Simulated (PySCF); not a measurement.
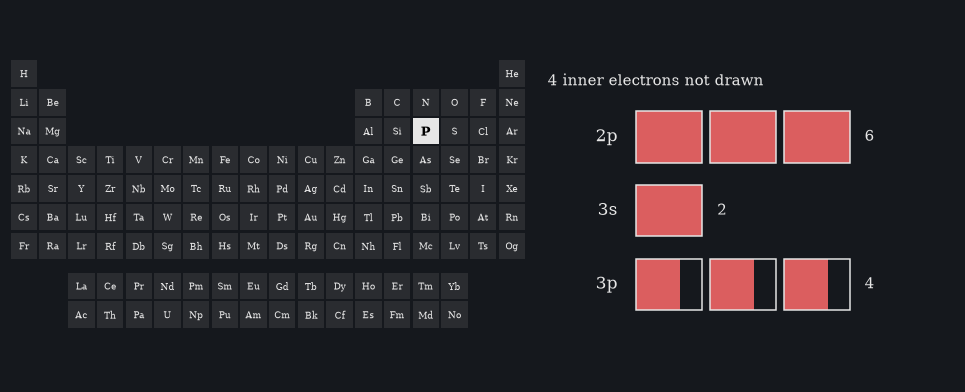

*Left, the place of phosphorus in the periodic table; right, the outer shells of the nominal configuration: a box for each of the 2l + 1 orbitals, shaded by the share of the shell that is filled, with the electron count at the right.*

**Atomic calculation, with input and output: P⁻**

System: P⁻, configuration 1s2 2s2 2p6 3s2 3p4, multiplicity 3.
Method: unrestricted PBE, def2-QZVPPD, non-relativistic, point nucleus (PySCF).

**Summary**

| quantity | value |
| --- | --- |
| outcome | converged; a filled orbital lies above zero |
| total energy | −341.139788 hartree |
| kinetic energy | 340.681837 hartree |
| ⟨S²⟩ | 2.005 |
| ⟨L²⟩ | 2.03 |
| SCF iterations | 7 |
| hardware | 1 CPU thread, shared host |
| CPU time | 0.64 s (integrals apart) |

**Remarks**

The highest filled orbital (3p, 2.39 eV) lies above zero. That is common for anions, where the functional's self-interaction leaves the outer electrons unbound; only the finite basis holds them, so such levels depend on it.

**Input**
```python
from pyscf import gto, scf, dft, mp, cc
import basis_set_exchange as bse
mol = gto.M(atom="P 0 0 0", charge=-1, spin=2, symmetry="D2h",
            basis=gto.basis.parse(bse.get_basis("def2-QZVPPD", elements=["P"], fmt="nwchem")))
mf = dft.UKS(mol, xc="PBE")
mf.irrep_nelec = {'Ag': (3, 3), 'B1u': (2, 1), 'B2u': (2, 2), 'B3u': (2, 1)}
mf.kernel()
```

The script is an equivalent of what the driver set up; the driver started from orbitals of its own, so the log can be shorter than this script's would be, and it computed the properties (radii, ⟨L²⟩, response) afterwards. It held the occupations shell by shell, which the script's counts by irreducible representation don't always enforce.

**Log (extracts)**
```
damping factor = 0
level_shift factor = 0
DIIS = <class 'pyscf.scf.diis.CDIIS'>
diis_start_cycle = 1
diis_space = 10
diis_damp = 0
SCF conv_tol = 1e-09
SCF conv_tol_grad = None
number electrons alpha = 9  beta = 7
XC functionals = PBE
    J. P. Perdew, K. Burke, and M. Ernzerhof.,  Phys. Rev. Lett. 77, 3865 (1996)
    J. P. Perdew, K. Burke, and M. Ernzerhof.,  Phys. Rev. Lett. 78, 1396 (1997)
    J. P. Perdew, K. Burke, and M. Ernzerhof.,  Phys. Rev. Lett. 77, 3865 (1996)
    J. P. Perdew, K. Burke, and M. Ernzerhof.,  Phys. Rev. Lett. 78, 1396 (1997)
cycle= 1 E= -341.139458347337  delta_E= -0.0121  |g|= 0.0192  |ddm|= 0.157
cycle= 2 E= -341.139492342357  delta_E= -3.4e-05  |g|= 0.0185  |ddm|= 0.0643
cycle= 3 E= -341.139779502423  delta_E= -0.000287  |g|= 0.00512  |ddm|= 0.0378
cycle= 4 E= -341.139787381662  delta_E= -7.88e-06  |g|= 0.0007  |ddm|= 0.00392
cycle= 5 E= -341.139787985855  delta_E= -6.04e-07  |g|= 8.72e-05  |ddm|= 0.00184
cycle= 6 E= -341.139787996106  delta_E= -1.03e-08  |g|= 1.21e-05  |ddm|= 0.000278
cycle= 7 E= -341.139787996265  delta_E= -1.59e-10  |g|= 1.21e-06  |ddm|= 2.8e-05
converged SCF energy = -341.139787996265  <S^2> = 2.0049144  2S+1 = 3.0032745
```

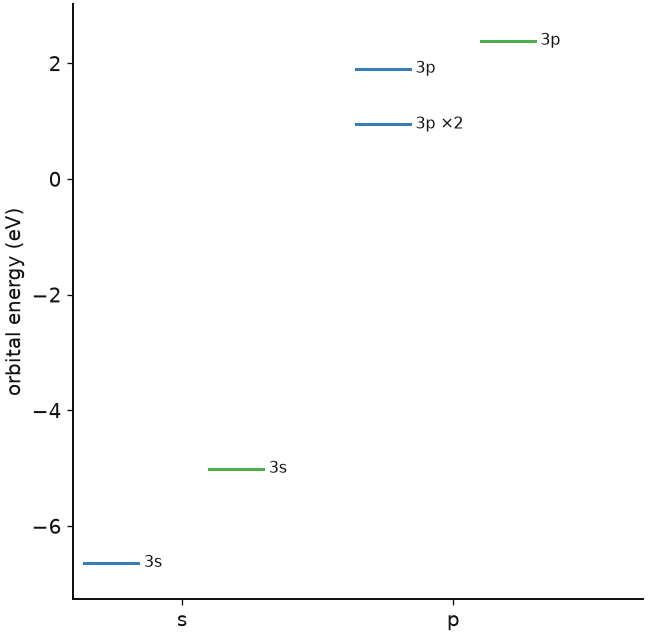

*Orbital energies of the mean field, from the top down to −6.63 eV, by angular momentum, α spin at the left of each column and β at the right; ×n counts the orbitals under one label.*

The highest filled orbital is 3p β at 2.39 eV, the lowest empty one p β at 2.84 eV. A filled level above zero isn't a property of the atom (see the remarks).
